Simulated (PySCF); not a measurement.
# C₄H₇NOSi (SMILES N#C[SiH2]OC1CC1): what the fields show

The calculation's input:

```
{"job": {"kind": "nmr", "xc": "PBE0", "basis": "pcSseg-1"}, "charge": 0, "multiplicity": 1}
N      1.709731     2.346584     1.367218
C      1.789239     1.327296     0.849611
Si     1.890018    -0.339152    -0.009932
O      0.540140    -1.197610     0.186583
C     -0.799858    -0.982613    -0.050173
C     -1.496406     0.222783     0.501286
C     -1.279335     0.087782    -0.979541
H      2.178530     0.001639    -1.405824
H      2.848817    -1.181479     0.681868
H     -1.327879    -1.930578    -0.041420
H     -0.896460     0.945472     1.032701
H     -2.493736     0.101272     0.894110
H     -0.537186     0.724325    -1.435834
H     -2.126293    -0.126195    -1.612820
```

Command:

```sh
OMP_NUM_THREADS=1 python probes_run.py task.json out
```

Geometry: GFN2-xTB.

Theory: PySCF 2.14.0, PBE0/pcSseg-1, SCF density, gas phase, non-relativistic.

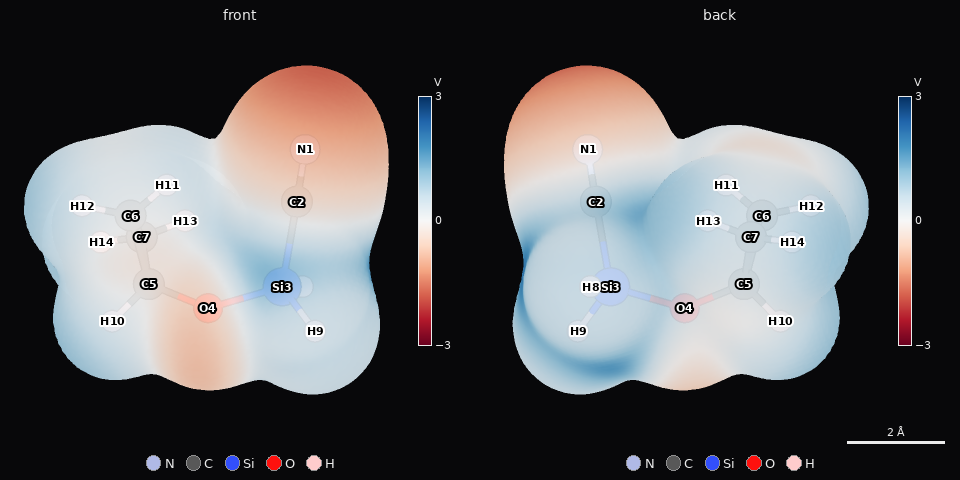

Figure 1. The electrostatic potential painted on the density surface at 0.002 e/bohr³, seen from the front and from behind; red is negative and blue positive.

Question: Where is the surface potential most negative and most positive?

Answer: The most negative region (about −1.7 V, or −39 kcal/mol for a unit charge) lies over N1, the most positive (about +1.9 V, or +44 kcal/mol for a unit charge) over Si3. N1 is a likely acceptor of a hydrogen bond.

Question: What dipole moment does the calculation give?

Answer: Its dipole moment is 3.19 D.

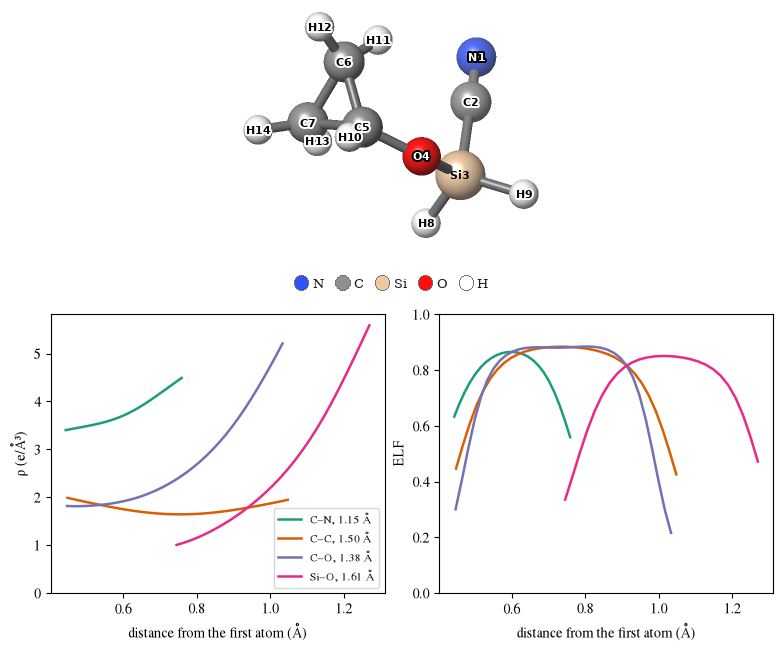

Figure 2. Electron density and electron localisation function along straight lines between neighbouring atoms. The curves leave out the atomic cores. The structure is drawn too.

Question: What can be read from the curves?

Answer: C–N (1.15 Å): ρ at the midpoint is about 3.6 e/Å³; the ELF peaks at about 0.85 between the atoms (a multiple bond).
C–C (1.50 Å): ρ at the midpoint is about 1.6 e/Å³; the ELF peaks at about 0.90 between the atoms, as expected for a shared electron pair.
C–O (1.38 Å): ρ is about 2.1 e/Å³ halfway, with its minimum of 1.8 e/Å³ about 0.5 Å from C; the ELF peaks at about 0.90 between the atoms, as expected for a polar covalent bond.
Si–O (1.61 Å): ρ is about 1.2 e/Å³ halfway; the ELF peaks at about 0.85 between the atoms; a short, strongly polar bond.

Timing: the PBE0/pcSseg-1 NMR shielding run behind this (14 atoms in its input) needed 27 s of wall time on one thread of Arm Neoverse V1, with a peak memory of 0.73 GiB. The host was shared with other jobs, which can slow a run.
